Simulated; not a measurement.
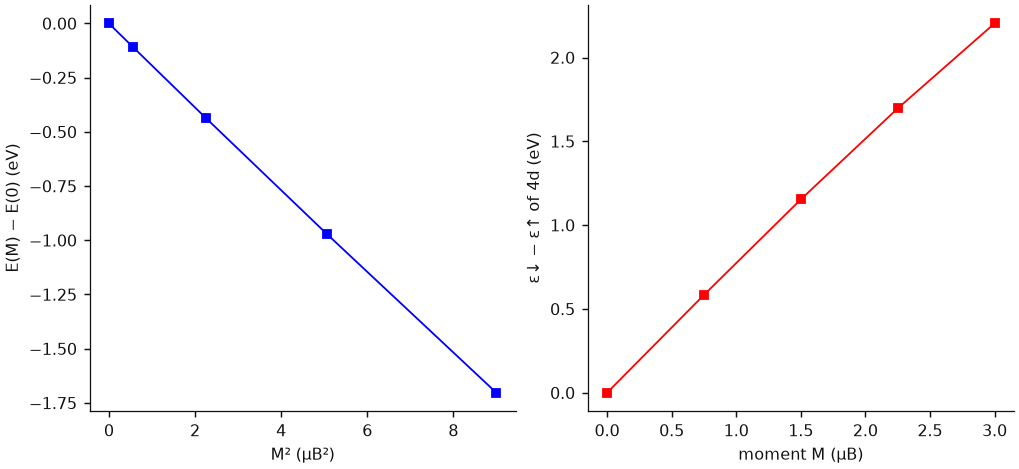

For Mo³⁺ in [Kr] 4d3, the spin moment of the 4d shell is fixed at a series of values. The calculation used the in-house radial solver at this level: scalar-relativistic Kohn-Sham, BLYP, spin-polarised, spherical densities, point nucleus. The plot shows the energy and the exchange splitting.

Describe both curves.

Answer. The energy falls with the moment, to −1.70 eV at M = 3 μB, the largest moment run, in line with Hund's first rule (at fractional spins the functional's fractional-spin error adds to the fall). A fit E = −I M²/4 gives an exchange integral I of about 0.76 eV, and the exchange splitting grows nearly in proportion to M, to 2.20 eV (0.73 eV per μB).

Run times: 5 timed runs behind this needed 0.2 to 0.21 s of wall time each (median 0.21 s), on one thread (processor not recorded).
